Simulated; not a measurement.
**HfN₄H₁₀O: nudged elastic band (part 2 of 2)**

The same run, continued: HfN₄H₁₀O; RKS PBE/def2-SVP. It belongs to a series of runs on one base structure; here: band between the two ends.

Geometry of the input (Å):
```
Hf -0.1684  0.0842  0.1156
N  -0.0068  0.1300  2.2106
H  -0.2920  0.8820  2.8501
H  0.6794  -0.4456  2.7149
N  1.8109  -0.0228  -0.4482
H  2.1974  -0.5583  -1.2342
H  2.5897  0.4721  0.0031
N  -0.8825  1.7728  -0.8056
H  -1.8477  2.0917  -0.6556
H  -0.4031  2.4325  -1.4257
N  -0.9542  -1.7023  -0.6791
H  -0.6530  -2.6465  -0.4073
H  -1.4497  -1.7883  -1.5751
O  -2.5355  -0.0843  0.9751
H  -2.4377  -0.9551  0.5019
H  -2.0960  -0.2718  1.8401
```

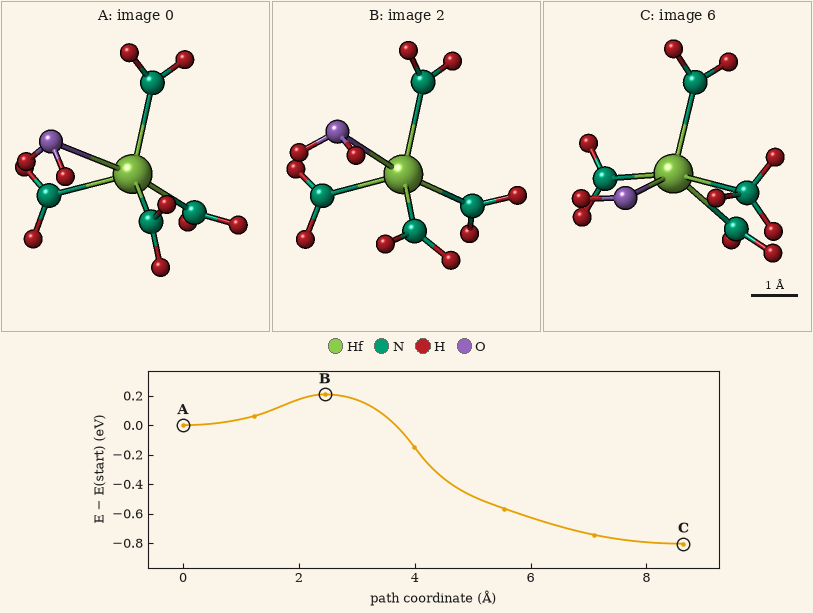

Images of the last band (counted from 0; ball-and-stick, seen at a tilt) above the energy along the path; the line is a cubic interpolation that uses the forces. The highest image is number 2, 0.209 eV above the start and 1.014 eV above the end (the climbing image); the end lies 0.805 eV below the start. The path is 8.64 Å long. The band converged in 18 iterations.

```
Total energy: -9465.95069816 eV, -347.8672719057 hartree
Atom 0 at    -0.154999    -0.000238     0.062735 Å, force     0.003813     0.014548     0.011454 eV/Å
Atom 1 at     0.003860    -0.181657     2.165481 Å, force    -0.017143     0.004870    -0.034963 eV/Å
Atom 2 at    -0.632610    -0.557475     2.878939 Å, force     0.028956     0.008365     0.019866 eV/Å
Atom 3 at     0.922403    -0.103449     2.618288 Å, force    -0.001004    -0.009653     0.019410 eV/Å
Atom 4 at     1.835063     0.106126    -0.459587 Å, force    -0.006675     0.004451    -0.001017 eV/Å
Atom 5 at     2.429197    -0.619609    -0.875063 Å, force    -0.003348     0.002975    -0.002067 eV/Å
Atom 6 at     2.414129     0.947599    -0.342905 Å, force     0.006353    -0.006345     0.000082 eV/Å
Atom 7 at    -0.858311     1.688233    -0.912904 Å, force    -0.021115     0.003473     0.003411 eV/Å
Atom 8 at    -1.732795     2.183615    -0.706806 Å, force     0.004517     0.002943     0.000318 eV/Å
Atom 9 at    -0.347957     2.220729    -1.626166 Å, force     0.011393    -0.012696     0.001003 eV/Å
Atom 10 at    -0.887417    -1.769337    -0.727485 Å, force    -0.000322    -0.032467    -0.000194 eV/Å
Atom 11 at    -0.660260    -2.690157    -0.330775 Å, force    -0.001511     0.009857    -0.002645 eV/Å
Atom 12 at    -1.388250    -1.924246    -1.609577 Å, force     0.004631     0.017378    -0.002138 eV/Å
Atom 13 at    -2.453231     0.296058     0.987350 Å, force    -0.005197    -0.033579    -0.024967 eV/Å
Atom 14 at    -2.776567    -0.626300     0.943671 Å, force    -0.007674     0.015949    -0.003710 eV/Å
Atom 15 at    -2.161554     0.420408     1.915306 Å, force     0.004327     0.009931     0.016157 eV/Å
Dipole moment:    -0.212897    -0.251006     0.282571 e Å
this run last wrote the band of iteration 18 to [file]
```

The last band as extended XYZ (Å, eV, eV/Å)
```
16
Properties=species:S:1:pos:R:3:forces:R:3 image=0 energy=-9466.15958
Hf   -0.1684    0.0842    0.1156    0.0082   0.0055   0.0012
N    -0.0068    0.1300    2.2106   -0.0050   0.0115   0.0022
H    -0.2920    0.8820    2.8501    0.0028  -0.0045  -0.0007
H     0.6794   -0.4456    2.7149    0.0003  -0.0046  -0.0020
N     1.8109   -0.0228   -0.4482    0.0059  -0.0019  -0.0101
H     2.1974   -0.5583   -1.2342   -0.0044   0.0057   0.0063
H     2.5897    0.4721    0.0031    0.0014  -0.0025   0.0005
N    -0.8825    1.7728   -0.8056   -0.0115  -0.0135   0.0140
H    -1.8477    2.0917   -0.6556    0.0119   0.0062  -0.0092
H    -0.4031    2.4325   -1.4257   -0.0028   0.0023  -0.0001
N    -0.9542   -1.7023   -0.6791   -0.0023  -0.0025   0.0029
H    -0.6530   -2.6465   -0.4073   -0.0001   0.0008  -0.0020
H    -1.4497   -1.7883   -1.5751   -0.0007   0.0003   0.0019
O    -2.5355   -0.0843    0.9751    0.0067  -0.0094   0.0164
H    -2.4377   -0.9551    0.5019   -0.0047  -0.0084  -0.0132
H    -2.0960   -0.2718    1.8401   -0.0057   0.0150  -0.0080
16
Properties=species:S:1:pos:R:3:forces:R:3 image=1 energy=-9466.09839
Hf   -0.1252    0.0791    0.1279    0.0130   0.0048   0.0131
N     0.0921   -0.0757    2.2005    0.0194   0.0065  -0.0024
H    -0.5185    0.1508    2.9928    0.0051   0.0867   0.0107
H     1.0178   -0.2744    2.5996    0.0112  -0.0266   0.0001
N     1.8416    0.0603   -0.4840    0.0053  -0.0011  -0.0045
H     2.3556   -0.6508   -1.0146   -0.0131  -0.0106  -0.0148
H     2.4961    0.8308   -0.2930    0.0105  -0.0139   0.0036
N    -0.8709    1.7398   -0.8466   -0.0042   0.0098   0.0059
H    -1.7729    2.1856   -0.6449   -0.0001   0.0036   0.0092
H    -0.3913    2.2876   -1.5691   -0.0018   0.0060   0.0052
N    -0.9886   -1.6935   -0.6114   -0.0179   0.0095   0.0242
H    -0.7892   -2.6245   -0.2245   -0.0221   0.0086   0.0134
H    -1.3675   -1.8264   -1.5569    0.0023   0.0203   0.0032
O    -2.4987    0.0998    0.9313   -0.0109   0.0066  -0.0381
H    -2.4502   -0.7944    0.4886    0.0356  -0.0270  -0.0334
H    -2.4794   -0.1037    1.8848   -0.0323  -0.0831   0.0047
16
Properties=species:S:1:pos:R:3:forces:R:3 image=2 energy=-9465.95060
Hf   -0.1550   -0.0002    0.0627    0.0038   0.0145   0.0115
N     0.0039   -0.1817    2.1655   -0.0171   0.0049  -0.0350
H    -0.6326   -0.5575    2.8789    0.0290   0.0084   0.0199
H     0.9224   -0.1034    2.6183   -0.0010  -0.0097   0.0194
N     1.8351    0.1061   -0.4596   -0.0067   0.0045  -0.0010
H     2.4292   -0.6196   -0.8751   -0.0033   0.0030  -0.0021
H     2.4141    0.9476   -0.3429    0.0064  -0.0063   0.0001
N    -0.8583    1.6882   -0.9129   -0.0211   0.0035   0.0034
H    -1.7328    2.1836   -0.7068    0.0045   0.0029   0.0003
H    -0.3480    2.2207   -1.6262    0.0114  -0.0127   0.0010
N    -0.8874   -1.7693   -0.7275   -0.0003  -0.0325  -0.0002
H    -0.6603   -2.6902   -0.3308   -0.0015   0.0099  -0.0026
H    -1.3882   -1.9242   -1.6096    0.0046   0.0174  -0.0021
O    -2.4532    0.2961    0.9873   -0.0052  -0.0336  -0.0250
H    -2.7766   -0.6263    0.9437   -0.0077   0.0159  -0.0037
H    -2.1616    0.4204    1.9153    0.0043   0.0099   0.0162
16
Properties=species:S:1:pos:R:3:forces:R:3 image=3 energy=-9466.30982
Hf   -0.4310   -0.0400   -0.0376   -0.1440  -0.0219  -0.0431
N    -0.1961   -0.0728    2.3103   -0.0611   0.0553   0.0592
H    -0.3651   -0.9788    2.7624    0.1260  -0.1958  -0.0437
H     0.5976    0.3618    2.7971   -0.1704   0.2352   0.0999
N     1.6613    0.0908   -0.3379   -0.1074   0.0056   0.0722
H     2.2290   -0.6334   -0.8002   -0.0847   0.0117   0.0458
H     2.3066    0.8720   -0.1580   -0.0531  -0.0375   0.0917
N    -0.8592    1.7030   -1.0238   -0.0123  -0.0160  -0.0473
H    -1.7501    2.1813   -0.8521   -0.0068   0.0063  -0.0862
H    -0.2798    2.2431   -1.6712    0.0269   0.0102  -0.0318
N    -0.8889   -1.8330   -0.9278   -0.0100  -0.0467  -0.1185
H    -0.6673   -2.7323   -0.4805    0.0158  -0.0091  -0.0574
H    -1.4177   -2.0275   -1.7827    0.0052  -0.0578  -0.0800
O    -2.2784    0.2691    0.9620    0.0945  -0.0540  -0.0324
H    -2.9646   -0.4144    0.8767   -0.0890   0.1198  -0.0430
H    -1.1457    0.4015    2.3438    0.4702  -0.0055   0.2147
16
Properties=species:S:1:pos:R:3:forces:R:3 image=4 energy=-9466.72530
Hf   -0.5737   -0.0709   -0.0226   -0.0386   0.0027   0.0055
N    -0.0585    0.1977    2.3369    0.0079   0.0348  -0.0279
H     0.0899   -0.7455    2.7210    0.0559   0.0274   0.0138
H     0.6908    0.7957    2.7052    0.0196   0.0345   0.0045
N     1.5340   -0.0520   -0.0584   -0.0025  -0.0269   0.0251
H     2.0283   -0.5091   -0.8356   -0.0279   0.0006  -0.0003
H     2.2524    0.4194    0.5023   -0.0057  -0.0514   0.0709
N    -1.0377    1.6314   -1.0693   -0.0147   0.0028  -0.0193
H    -1.9474    2.1047   -1.0414   -0.0139  -0.0103  -0.0199
H    -0.3964    2.1852   -1.6462    0.0018  -0.0156   0.0017
N    -0.8462   -1.7316   -1.2202   -0.0042   0.0017  -0.0323
H    -0.6062   -2.6806   -0.9050   -0.0051   0.0045  -0.0324
H    -1.2932   -1.8156   -2.1383    0.0080   0.0313  -0.0328
O    -2.2606   -0.2022    1.1607    0.0186  -0.0430   0.0104
H    -3.0485   -0.6394    0.7956   -0.0103  -0.0096  -0.0076
H    -0.9763    0.5032    2.6960    0.0111   0.0165   0.0406
16
Properties=species:S:1:pos:R:3:forces:R:3 image=5 energy=-9466.90356
Hf   -0.6016   -0.1437   -0.0167    0.0000  -0.0017  -0.0025
N    -0.0600    0.5333    2.2968   -0.0001   0.0180  -0.0114
H     0.3370   -0.2872    2.7744    0.0095   0.0268   0.0064
H     0.5468    1.3335    2.5140   -0.0085   0.0347  -0.0088
N     1.4888   -0.2969    0.0535   -0.0018  -0.0189   0.0055
H     2.0002   -0.6920   -0.7446   -0.0016  -0.0170   0.0076
H     2.1856   -0.0207    0.7532   -0.0032  -0.0316   0.0148
N    -1.1384    1.6290   -0.9132    0.0005   0.0019   0.0053
H    -2.0803    2.0373   -0.9231   -0.0033  -0.0040   0.0046
H    -0.5169    2.2515   -1.4415    0.0002   0.0008   0.0103
N    -0.8646   -1.5930   -1.4734   -0.0040   0.0111  -0.0075
H    -0.6178   -2.5826   -1.3457   -0.0086   0.0041  -0.0261
H    -1.2555   -1.4916   -2.4155    0.0007   0.0163  -0.0157
O    -2.0887   -0.7160    1.2611    0.0078  -0.0267   0.0055
H    -2.7999   -1.2576    0.8769    0.0116  -0.0281   0.0056
H    -0.9840    0.6871    2.7242    0.0007   0.0143   0.0064
16
Properties=species:S:1:pos:R:3:forces:R:3 image=6 energy=-9466.96411
Hf   -0.5648   -0.2373   -0.0127    0.0094   0.0005  -0.0015
N    -0.1093    0.7623    2.2421   -0.0015  -0.0041  -0.0046
H     0.7222    0.4578    2.7646   -0.0025  -0.0003   0.0047
H    -0.1359    1.7886    2.2890    0.0007   0.0016  -0.0011
N     1.5009   -0.5107    0.1000   -0.0132   0.0009  -0.0044
H     2.0231   -0.9422   -0.6710    0.0041  -0.0040  -0.0010
H     2.1583   -0.3664    0.8732    0.0055  -0.0004   0.0051
N    -1.1149    1.5946   -0.7901   -0.0051  -0.0015   0.0016
H    -2.0709    1.9701   -0.7972   -0.0020   0.0046  -0.0012
H    -0.5043    2.2855   -1.2406    0.0015  -0.0012   0.0010
N    -0.9067   -1.4952   -1.6247    0.0000   0.0009  -0.0044
H    -0.7406   -2.5090   -1.6530    0.0007  -0.0007  -0.0012
H    -1.2557   -1.2173   -2.5483   -0.0027  -0.0015  -0.0005
O    -1.9118   -0.9916    1.3089    0.0067   0.0031   0.0025
H    -2.6037   -1.5997    0.9972    0.0023  -0.0001   0.0011
H    -0.9353    0.4008    2.7432   -0.0040   0.0021   0.0037
```

Key numbers

```json
{"quantity": "outcome", "value": "converged"}
{"quantity": "highest image above the start", "value": "0.209 eV"}
{"quantity": "highest image above the end", "value": "1.014 eV"}
{"quantity": "wall time", "value": "3.6 min (CPU time 14 min)"}
{"quantity": "peak memory", "value": "0.23 GiB"}
```

Whether the highest image is a saddle point, and of what order, was not checked.

Hardware: 4 threads of Arm Neoverse V1. The host was shared with other jobs. The program was a development build.
